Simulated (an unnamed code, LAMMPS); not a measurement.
# Charge trapping in glassy 64SiO2-36Na2O (mol %) (84 atoms), part 2 of 4

Does an extra electron or hole in glassy 64SiO2-36Na2O (mol %) (84 atoms) stay spread out, or do the atoms trap it?

unnamed code; Kohn-Sham DFT, PBE, PAW (set soft_2), plane waves.

The cell: 18 Si, 20 Na and 46 O. The quench rate of 10 K/ps is orders of magnitude faster than experiment. The network of bonds at the start is that of the classical potential that made the cell. Only the Γ point is sampled, in a cell whose shortest periodic width is 10 Å.

So far. Step 2 (Single point at the start): The r.m.s. force at the start is 0.91 eV/Å. Step 3 (Relaxation): The relaxation converged after 16 steps, 4.98 eV below its start, with a largest force component of 0.034 eV/Å.

**4. Single point at the relaxed geometry**

The electronic structure is read at the final geometry, in a run of its own.

The input, input.yaml:

```yaml
crystal:
  lattice:
    - [10.36549, 0.0, 0.0]
    - [0.0, 10.36549, 0.0]
    - [0.0, 0.0, 10.36549]
  atoms:
    - { symbol: Si, position: [0.33614, 0.65843, 0.01141] }
    - { symbol: Si, position: [0.18711, 0.23172, 0.52783] }
    - { symbol: Si, position: [0.22562, 0.36713, 0.27366] }
    - { symbol: Si, position: [0.49836, 0.24423, 0.54114] }
    - { symbol: Si, position: [0.42133, 0.38998, 0.91084] }
    - { symbol: Si, position: [0.80284, 0.18445, 0.04514] }
    [... 72 atom lines left out ...]
    - { symbol: O, position: [0.88905, 0.23937, 0.52147] }
    - { symbol: O, position: [0.2648, 0.49903, 0.33984] }
    - { symbol: O, position: [0.16571, 0.54958, 0.77489] }
    - { symbol: O, position: [0.50778, 0.4026, 0.56229] }
    - { symbol: O, position: [0.79886, 0.03319, 0.00102] }
    - { symbol: O, position: [0.71382, 0.52705, 0.66274] }
kpoints:
  mp_grid: { grid: [1, 1, 1] }
hamiltonian:
  xc: pbe
scf:
  occupations: { method: gaussian, width: 0.025 }
output:
  forces: true
  stress: true
  populations: true
  dos:
    method: { smearing: { sigma: 0.08 } }
    de: 0.1
    projected: { site_lists: { Na: [Na], O: [O], Si: [Si] } }
  eigenvalues: true
  write_density: true
  write_potential: true
  volumetric_format: npy
```

Run with:

```
> dft run input.yaml --threads 4 --pin off --max-ram 8192MiB --backend cpu --events-out ev --progress --plain --runs-dir out
```

Numbers of over 12 decimals in the logs are rounded to 6 here.

Log:

```text
[...]
Crystal: 84 atoms, lattice volume = 1113.703 Å³
Basis set: ecut = 420 eV, 21879 PW (Γ), exchange–correlation on 144×144×144 points (8 copies of the dense FFT grid, shifted against one another)
Bands: 348, of which v1, the nominal top of the filled ones, is band 264 counted from 1 (263 counted from 0)
Symmetry: 1 space group operations
[...]
k-points: 1
[...]
SCF iter   1: F=—  HF=-67362.373467 eV  |F-HF|=—  |Δ(HF+E_count)|=         —  Δρ=1.59e-3  dr2=3.31e-2  ethr=1.77e-3  ⟨swp⟩=6.0  Hψ=1446  notcnv=0  defer=23
[...]
SCF iter   9: F=-67362.372221 eV  HF=-67362.372221 eV  |F-HF|=6.42e-9  |Δ(HF+E_count)|=   1.02e-7  Δρ=1.93e-6  dr2=3.53e-8  ethr=1.89e-11  ⟨swp⟩=18.0  Hψ=2654  notcnv=0
SCF 1 converged in 9 iterations: F = -67362.372221 eV  dr2 = 3.53e-8
[...]
SCF converged after 9 iterations
Free energy (F): -67362.372221 eV
[...]
Internal energy: -67362.372221 eV  (E = F + TS)
E sigma→0 (E₀):  -67362.372221 eV
Fermi energy:    5.324086 eV
[...]
--- Forces (eV/Å), atoms counted from 1 ---
  atom   1  Si     0.02246811     0.00034673    -0.00308497
  atom   2  Si     0.00885223     0.00826749     0.00801039
  atom   3  Si    -0.00011229     0.00941199    -0.00889330
  atom   4  Si    -0.00409268    -0.00699994    -0.00145441
  atom   5  Si     0.00396016     0.00423526    -0.00277520
  atom   6  Si     0.00967114     0.03090501    -0.02318789
  atom   7  Si     0.01109400     0.00314594    -0.00177835
  atom   8  Si    -0.02149140    -0.01125927    -0.01531250
  atom   9  Si    -0.00117355    -0.01373362     0.01827538
  atom  10  Si    -0.00927110     0.00317236     0.00638075
  atom  11  Si    -0.02014082     0.00549103     0.00720353
  atom  12  Si    -0.00999272    -0.01492386    -0.00029981
  atom  13  Si    -0.02576610    -0.02051572    -0.02611989
  atom  14  Si     0.00120083     0.01066315     0.01024430
[...]
atom  83  O      0.00538113    -0.01232798     0.01625428
  atom  84  O     -0.01452680    -0.01029785     0.00276978
  max |Σ_I F_I| component: 1.60e-4 eV/Å
--- Stress (GPa, compression-positive) ---
        2.211082       0.635366       0.263035
        0.635366       1.485933      -1.304943
        0.263036      -1.304943       0.289283
  P = ⅓ Tr σ = 1.3288 GPa (13.288 kbar)
--- Band table (eV) ---
[...]
--- Löwdin populations: 84 sites ---
  site symbol       q [e]
     0     Si      2.3365
     1     Si      2.2784
     2     Si      2.3274
[...]
83      O      6.9566
  spilling = 0.009131 (of n_electrons = 528.000000)
```

Run time: 5.3 s. Hardware: 4 threads of AMD EPYC 9R45, shared host; peak memory 1.4 GiB; 19 s of CPU time.

Numbers from this run:

- free energy: -67362.3722 eV
- free energy per atom: -801.9330 eV/atom
- SCF cycles: 9
- pressure: 1.329 GPa
- r.m.s. force component: 0.00855 eV/Å
- longest force: 0.04271 eV/Å
- Fermi energy: 5.324 eV
- gap (highest filled to lowest empty level): 3.62 eV
- spilling of the projection: 0.009131

Löwdin charges by element and coordination (they lack the spilled electrons, 0.057 e an atom on average):

| element | coordination | atoms | mean charge (e) | spread | least | most |
| --- | --- | --- | --- | --- | --- | --- |
| Na | all | 20 | 0.797 | 0.0098 | 0.782 | 0.816 |
| Na | 3 | 1 | 0.797 | 0 | 0.797 | 0.797 |
| Na | 4 | 5 | 0.799 | 0.0091 | 0.783 | 0.810 |
| Na | 5 | 9 | 0.795 | 0.0094 | 0.782 | 0.814 |
| Na | 6 | 4 | 0.799 | 0.0124 | 0.785 | 0.816 |
| Na | 7 | 1 | 0.8 | 0 | 0.8 | 0.8 |
| O | all | 46 | -0.884 | 0.0798 | -1.00 | -0.786 |
| O | 2 | 2 | -0.790 | 0.004 | -0.794 | -0.786 |
| O | 3 | 17 | -0.828 | 0.0425 | -0.951 | -0.791 |
| O | 4 | 19 | -0.904 | 0.0753 | -1.00 | -0.806 |
| O | 5 | 8 | -0.979 | 0.0162 | -1.00 | -0.957 |
| Si | all | 18 | 1.64 | 0.0533 | 1.54 | 1.73 |

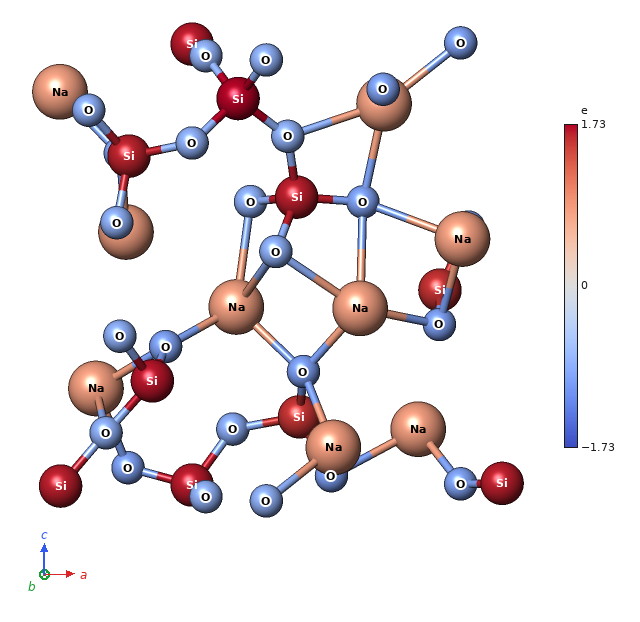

Atoms coloured by Löwdin charge. Drawn is a slice 5 Å thick, seen along the normal of the ac plane.

Density of states as counts of states in windows of 1 eV (from the Fermi level), total and the larger projections:

```
from (eV)  to (eV)  total   O p  Si p  Na s
      -10       -9   11.8   8.2   1.3   0.0
       -9       -8   17.9  13.3   3.1   0.0
       -8       -7   10.1   7.8   2.0   0.0
       -7       -6   23.9  18.9   2.6   0.3
       -6       -5   44.7  37.6   3.3   0.7
       -5       -4   51.3  46.3   1.8   0.9
       -4       -3   44.2  41.0   1.1   0.7
       -3       -2   54.2  51.3   1.2   0.3
       -2       -1    5.7   5.5   0.0   0.0
       -1        1    0.0   0.0   0.0   0.0
        1        2    2.0   0.0   0.0   1.2
        2        3    0.0   0.0   0.0   0.0
        3        4    9.6   1.1   0.8   5.0
        4        5   13.3   1.4   2.1   4.8
```

The curve was stored every 0.10 eV, coarse against its broadening of 0.08 eV, so these counts are rough.

Between -26 and -10 eV lie 224 more states.

The stored curve holds about 488 of the 528 electrons; the rest, give or take the few that broadening carries across the Fermi level, lie in deeper levels below its range.

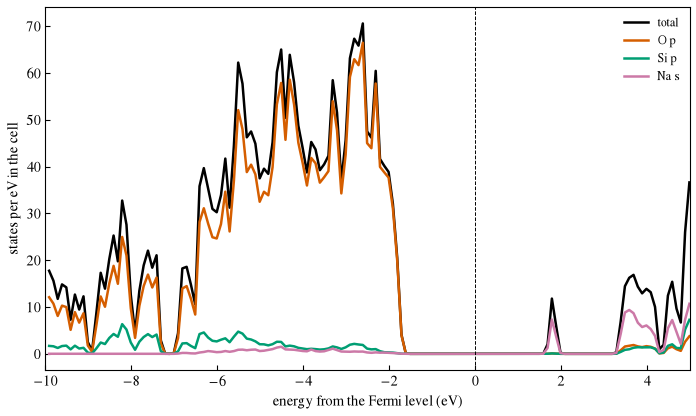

Total and projected density of states, with the broadening of the input.

The levels nearest the highest filled one (over half full), pooled over k-points and spins:

```
level less the highest filled one (eV)  occupation
                                -0.286           2
                                -0.236           2
                                -0.206           2
                                -0.121           2
                               -0.0801           2
                                     0           2
                                  3.62           0
                                  5.27           0
                                  5.40           0
                                  5.52           0
                                  5.65           0
                                  5.81           0
```

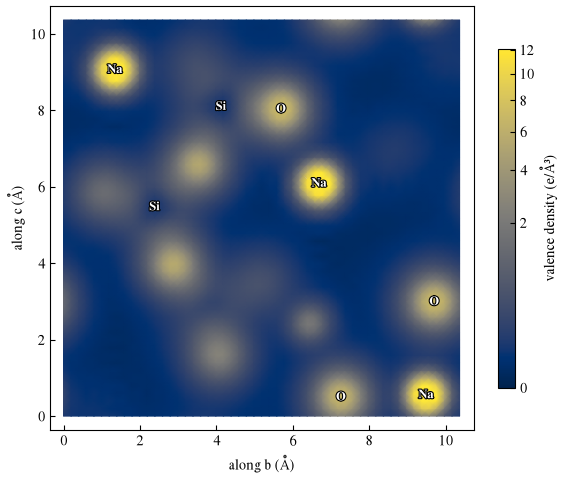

Valence density in the bc plane at fractional x = 0.175, with atoms of Si and Na and O within 0.2 Å of it. It is the smooth field of the valence electrons, not physical close to the nuclei. The colour scale is stretched toward low values.

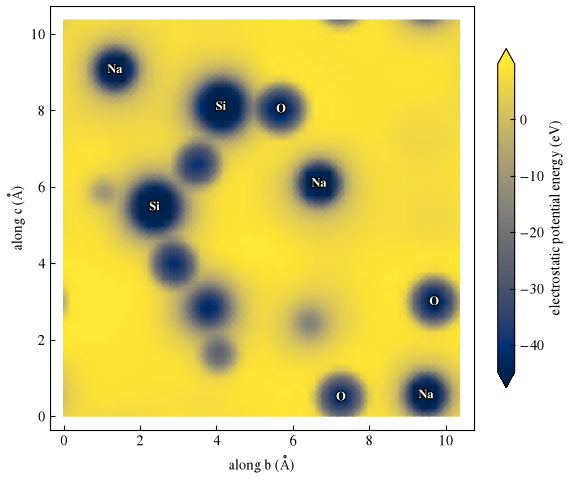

Electrostatic potential energy in the bc plane at fractional x = 0.175, with atoms of Si and Na and O within 0.2 Å of it. With pseudopotentials it is smooth inside the atoms' cores, unlike the true potential.

The highest filled and lowest empty levels differ by 3.62 eV (at Γ alone); a semilocal functional tends to put such gaps too low. In a disordered cell it changes from sample to sample, and tail or defect levels can set it. Mean Löwdin charges: Na +0.80, O -0.88, Si +1.64 e (they miss 0.91 % of the electrons, so they add up to more than the cell's charge). The largest share in the top eV of filled states is O p (97 % of the projected weight), and in the lowest eV of empty states Na s (64 % of the projected weight).

**5. An extra electron, atoms held**

The electron count changes by one with the atoms held: a vertical process, on a uniform background, with spin and a narrow Fermi–Dirac smearing. Its energy against the neutral cell hangs on the program's zero of potential.

The input, input.yaml:

```yaml
crystal:
  lattice:
    - [10.36549, 0.0, 0.0]
    - [0.0, 10.36549, 0.0]
    - [0.0, 0.0, 10.36549]
  atoms:
    [... the 84 atom lines of step 4 ...]
total_charge: -1
kpoints:
  mp_grid: { grid: [1, 1, 1] }
hamiltonian:
  xc: pbe
scf:
  occupations: { method: fermi_dirac, width: 0.01 }
  lower_state_search: "off"
output:
  forces: true
  stress: true
  populations: intrinsic
  dos:
    method: { smearing: { sigma: 0.15 } }
    de: 0.1
    projected: { site_lists: { Na: [Na], O: [O], Si: [Si] } }
  eigenvalues: true
  write_density: true
  write_potential: true
  volumetric_format: npy
magnetization:
  spin_polarized: true
  initial_magnetization: 1
```

Log:

```text
[...]
Crystal: 84 atoms, lattice volume = 1113.703 Å³
Basis set: ecut = 420 eV, 21879 PW (Γ), exchange–correlation on 144×144×144 points (8 copies of the dense FFT grid, shifted against one another)
Bands: 349, of which v1, the nominal top of the filled ones, is band 265 counted from 1 (264 counted from 0)
Symmetry: 1 space group operations
[...]
k-points: 1
[...]
Starting moments: Σ|m| = 1 μB on 84 of 84 sites
[...]
SCF iter   1: F=—  HF=-67403.695672 eV  |F-HF|=—  |Δ(HF+E_count)|=         —  Δρ=4.67e-2 (↑4.55e-2 ↓4.67e-2)  dr2=1.28e2  dr2_m=1.97e-2  M=1.000 μB ∫|m|=1.006 μB  β_m=1.00  ethr=3.10e-3  ⟨swp⟩=6.5  Hψ=2864  notcnv=0  defer=41
[...]
spin=Collinear: Resta preconditioning applied to the charge; magnetization (m = ρ↑ − ρ↓) channel mixes plain (no charge-response kernel on spin).
SCF iter   2: F=—  HF=-67375.010549 eV  |F-HF|=—  |Δ(HF+E_count)|=         —  Δρ=2.78e-2 (↑2.76e-2 ↓2.78e-2)  dr2=5.32e1  dr2_m=1.30e-3  M=1.000 μB ∫|m|=1.036 μB  β_m=0.30  ethr=3.10e-3  ⟨swp⟩=2.0  Hψ=1308  notcnv=0  defer=154
[...]
SCF iter   8: F=—  HF=-67355.277456 eV  |F-HF|=—  |Δ(HF+E_count)|=   6.00e-3  Δρ=3.60e-4 (↑3.60e-4 ↓3.08e-4)  dr2=2.48e-3  dr2_m=4.28e-4  M=0.815 μB ∫|m|=0.836 μB  β_m=0.30  ethr=2.95e-6  ⟨swp⟩=3.0  Hψ=1095  notcnv=0  defer=154
[...]
spin-set hold released at iteration 8 (site moments contracting): the magnetisation degrees of freedom join the quasi-Newton model from the next iteration; the mixer history was flushed
SCF iter   9: F=—  HF=-67355.278914 eV  |F-HF|=—  |Δ(HF+E_count)|=   1.46e-3  Δρ=2.63e-4 (↑2.63e-4 ↓2.18e-4)  dr2=1.49e-3  dr2_m=2.27e-4  M=0.813 μB ∫|m|=0.833 μB  β_m=0.65  ethr=4.68e-7  ⟨swp⟩=2.0  Hψ=560  notcnv=0  defer=154
SCF iter  10: F=—  HF=-67355.281499 eV  |F-HF|=—  |Δ(HF+E_count)|=   2.58e-3  Δρ=6.90e-5 (↑6.90e-5 ↓4.75e-5)  dr2=1.90e-4  dr2_m=4.30e-6  M=0.795 μB ∫|m|=0.816 μB  β_m=0.68  ethr=2.81e-7  ⟨swp⟩=3.0  Hψ=1034  notcnv=0  defer=154
[...]
SCF iter  17: F=-67355.284162 eV  HF=-67355.284162 eV  |F-HF|=5.82e-11  |Δ(HF+E_count)|=   1.95e-8  Δρ=4.84e-7 (↑4.84e-7 ↓4.51e-7)  dr2=6.55e-9  dr2_m=5.58e-10  M=0.748 μB ∫|m|=0.766 μB  β_m=0.76  ethr=1.01e-11  ⟨swp⟩=6.0  Hψ=3619  notcnv=0
SCF iter  18: F=-67355.284162 eV  HF=-67355.284162 eV  |F-HF|=4.95e-10  |Δ(HF+E_count)|=   5.60e-9  Δρ=1.35e-7 (↑1.35e-7 ↓1.30e-7)  dr2=7.74e-10  dr2_m=4.64e-11  M=0.747 μB ∫|m|=0.766 μB  ethr=1.24e-12  ⟨swp⟩=6.0  Hψ=3637  notcnv=0
SCF 1 converged in 18 iterations: F = -67355.284162 eV  dr2 = 7.74e-10
[...]
SCF converged after 18 iterations
Magnetization: 0.7473 μB (264.8736 up, 264.1264 down)
Absolute magnetization: 0.7675 μB (∫|ρ↑−ρ↓|, with the PAW one-centre terms)
[...]
Per-site moments (μB) at R_I (Å): [(0.000559371, 0.653414), (0.0015852, 0.673008), (0.00101941, 0.652842), (0.00147873, 0.653415), (0.000887446, 0.664626), [...]
Free energy (F): -67355.284162 eV
[...]
Internal energy: -67355.276574 eV  (E = F + TS)
E sigma→0 (E₀):  -67355.280368 eV
Entropy (-TS):   -0.007588 eV (-0.090 meV/atom)
Fermi energy:    7.066993 eV
[...]
Σ components = -67355.284162   (vs F -67355.284162, Δ=0.00e0)
--- Forces (eV/Å), atoms counted from 1 ---
  atom   1  Si     0.03335084     0.01650518    -0.06677537
  atom   2  Si     0.09591391    -0.00434996     0.13279910
  atom   3  Si     0.04153064    -0.01664734     0.03131284
  atom   4  Si    -0.03651829    -0.11076105     0.02153329
[...]
atom  84  O      0.01567767     0.01686608    -0.00566080
  max |Σ_I F_I| component: 1.06e-4 eV/Å
--- Stress (GPa, compression-positive) ---
        2.294017       0.602620       0.247562
        0.602620       1.610071      -1.252452
        0.247562      -1.252452       0.461278
  P = ⅓ Tr σ = 1.4551 GPa (14.551 kbar)
--- Band table (eV) ---
[...]
--- intrinsic populations: 84 sites ---
  site symbol       q [e]    m [muB]
     0     Si      2.3567     0.0016
     1     Si      2.3050     0.0070
     2     Si      2.3513     0.0041
[...]
83      O      7.0638     0.0045
  spilling = -0.000000 (of n_electrons = 529.000000)
```

Wall time 19 s (4 threads); peak memory 2.3 GiB; 72 s of CPU time.

An extra electron, atoms held: the energy stands 7.09 eV above that of the reference, with a moment of 0.75 μB.

The levels nearest the highest filled one (over half full), pooled over k-points and spins:

```
level less the highest filled one (eV)  occupation
                                 -3.67           1
                                 -3.59           1
                                 -3.58           1
                                     0       0.874
                                0.0387       0.126
                                  1.63           0
                                  1.68           0
                                  1.75           0
```

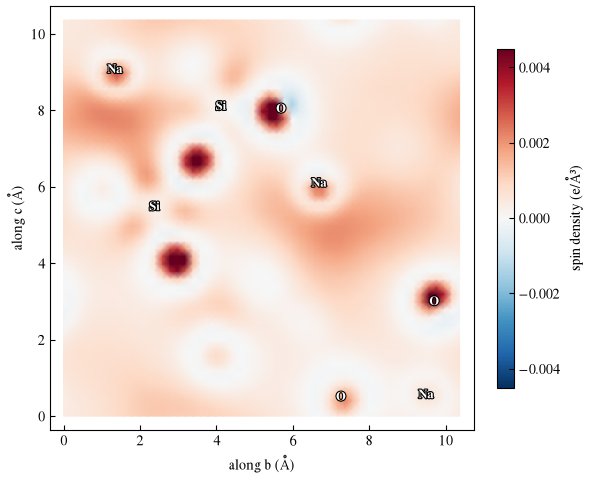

Spin density in the bc plane at fractional x = 0.175, with atoms of Si and Na and O within 0.2 Å of it.

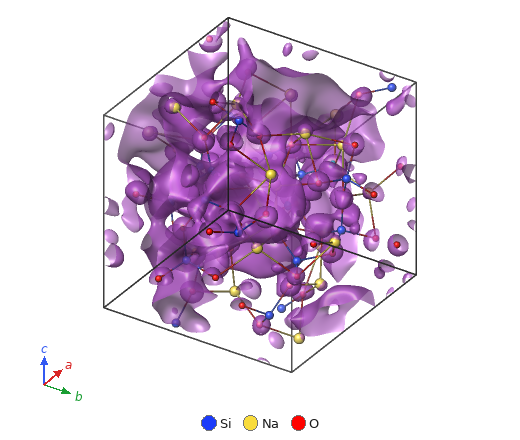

Surfaces of spin density = ±9.7e-4 e/Å³, which hold about 50 % of the integral of its size. The two colours are the two signs. Bonds to atoms that aren't drawn are left out.

**6. An extra electron, atoms relaxed**

The atoms now respond to the charge; the energy gained comes from screening by the atoms, from trapping if the charge localises, and from any strain left in the reference.

input.yaml, the sections that differ from step 5:

```yaml
output:
  forces: true
relax:
  f_tol: 0.05
  max_steps: 90
# crystal, total_charge, kpoints, hamiltonian, scf, magnetization: as in step 5
```

Log:

```text
[...]
Crystal: 84 atoms, lattice volume = 1113.703 Å³
Basis set: ecut = 420 eV, 21879 PW (Γ), exchange–correlation on 144×144×144 points (8 copies of the dense FFT grid, shifted against one another)
Bands: 349, of which v1, the nominal top of the filled ones, is band 265 counted from 1 (264 counted from 0)
Symmetry: 1 space group operations
[...]
k-points: 1
[...]
Starting moments: Σ|m| = 1 μB on 84 of 84 sites
[...]
SCF iter   1: F=—  HF=-67403.695671 eV  |F-HF|=—  |Δ(HF+E_count)|=         —  Δρ=4.67e-2 (↑4.55e-2 ↓4.67e-2)  dr2=1.28e2  dr2_m=1.97e-2  M=1.000 μB ∫|m|=1.006 μB  β_m=1.00  ethr=3.10e-3  ⟨swp⟩=6.5  Hψ=2864  notcnv=0  defer=41
[...]
SCF iter   2: F=—  HF=-67375.010549 eV  |F-HF|=—  |Δ(HF+E_count)|=         —  Δρ=2.78e-2 (↑2.76e-2 ↓2.78e-2)  dr2=5.32e1  dr2_m=1.30e-3  M=1.000 μB ∫|m|=1.036 μB  β_m=0.30  ethr=3.10e-3  ⟨swp⟩=2.0  Hψ=1308  notcnv=0  defer=154
[...]
SCF iter   8: F=—  HF=-67355.279836 eV  |F-HF|=—  |Δ(HF+E_count)|=   8.39e-3  Δρ=3.60e-4 (↑3.60e-4 ↓3.08e-4)  dr2=2.47e-3  dr2_m=4.28e-4  M=0.815 μB ∫|m|=0.836 μB  β_m=0.30  ethr=2.95e-6  ⟨swp⟩=2.0  Hψ=1242  notcnv=0  defer=154
[...]
SCF iter  10: F=—  HF=-67355.283896 eV  |F-HF|=—  |Δ(HF+E_count)|=   2.59e-3  Δρ=6.87e-5 (↑6.87e-5 ↓4.72e-5)  dr2=1.89e-4  dr2_m=4.31e-6  M=0.795 μB ∫|m|=0.816 μB  β_m=0.68  ethr=2.81e-7  ⟨swp⟩=3.0  Hψ=1034  notcnv=0  defer=154
[...]
SCF iter  13: F=-67355.284159 eV  HF=-67355.284157 eV  |F-HF|=1.84e-6  |Δ(HF+E_count)|=   5.52e-6  Δρ=8.59e-6 (↑8.59e-6 ↓7.08e-6)  dr2=1.32e-6  dr2_m=3.39e-7  M=0.761 μB ∫|m|=0.781 μB  β_m=0.83  ethr=1.36e-9  ⟨swp⟩=1.0  Hψ=1664  notcnv=0
SCF iter  14: F=-67355.284161 eV  HF=-67355.284161 eV  |F-HF|=5.43e-7  |Δ(HF+E_count)|=   3.75e-6  Δρ=4.13e-6 (↑4.13e-6 ↓3.97e-6)  dr2=2.60e-7  dr2_m=1.11e-7  M=0.755 μB ∫|m|=0.774 μB  ethr=2.49e-10  ⟨swp⟩=1.0  Hψ=1741  notcnv=0
SCF 1 converged in 14 iterations: F = -67355.284161 eV  dr2 = 2.60e-7
[...]
relax step   1: F+E_penalty+E_count = -67355.28416114 eV  Δ(F+E_penalty+E_count) = +0.000e0 eV  max|allowed force component| = 1.330e-1 eV/Å  Δτ_max = 0.0000 Å  (14 SCF iters, dr2 threshold 6.25e-5 eV, accepted)
[...]
relax step   2: F+E_penalty+E_count = -67355.29137164 eV  Δ(F+E_penalty+E_count) = -7.210e-3 eV  max|allowed force component| = 8.042e-2 eV/Å  Δτ_max = 0.0118 Å  (7 SCF iters, accepted)
[...]
relax step   3: F+E_penalty+E_count = -67355.29519578 eV  Δ(F+E_penalty+E_count) = -3.824e-3 eV  max|allowed force component| = 2.808e-2 eV/Å  Δτ_max = 0.0158 Å  (10 SCF iters, accepted)
SCF converged after 10 iterations
Magnetization: 0.7968 μB (264.8984 up, 264.1016 down)
Absolute magnetization: 0.8192 μB (∫|ρ↑−ρ↓|, with the PAW one-centre terms)
[...]
Per-site moments (μB) at R_I (Å): [(0.000578884, 0.653846), (0.00179433, 0.674053), (0.00106944, 0.653009), (0.00164209, 0.653738), (0.000950108, 0.665536), [...]
Free energy (F): -67355.295196 eV
[...]
Internal energy: -67355.288624 eV  (E = F + TS)
E sigma→0 (E₀):  -67355.291910 eV
Entropy (-TS):   -0.006571 eV (-0.078 meV/atom)
Fermi energy:    7.047192 eV
[...]
Σ components = -67355.295196   (vs F -67355.295196, Δ=0.00e0)
--- Forces (eV/Å), atoms counted from 1 ---
  atom   1  Si    -0.01329162    -0.00462505    -0.00692300
  atom   2  Si     0.01923389    -0.00521811     0.01461530
  atom   3  Si    -0.00418681    -0.01773086    -0.00983922
  atom   4  Si    -0.00184876    -0.00057502     0.01492407
[...]
atom  84  O      0.00028150    -0.00870123     0.00571571
  max |Σ_I F_I| component: 1.11e-4 eV/Å
--- Relaxed structure (3 steps of the walk, 3 accepted, 0 SCFs on fresh bases) ---
  F+E_penalty+E_count = -67355.29519578 eV   max|allowed force component| = 2.808e-2 eV/Å
  atoms:
    - { symbol: Si, position: [0.336203, 0.658485, 0.011422] }
    - { symbol: Si, position: [0.187227, 0.231623, 0.528260] }
    - { symbol: Si, position: [0.226070, 0.367141, 0.274260] }
    - { symbol: Si, position: [0.498601, 0.243954, 0.541403] }
[...]
- { symbol: O, position: [0.713907, 0.527556, 0.662335] }
```

Wall time 23 s (4 threads); peak memory 2.2 GiB.

The relaxation converged after 3 steps, 0.0110 eV below its start, with a largest force component of 0.028 eV/Å.

An extra electron, atoms relaxed: the energy stands 7.08 eV above that of the reference, with a moment of 0.80 μB.

[end of part 2 of 4]

[Logs are printed without paths, hosts, clocks, repeated set-up lines and the standing remarks that a program may print on its own settings, such as how far it seeks lower states.]

[Hosts, paths, dates, database ids (printed as entryN), source tags and the programs' standing remarks are cut or masked in the printed files.]
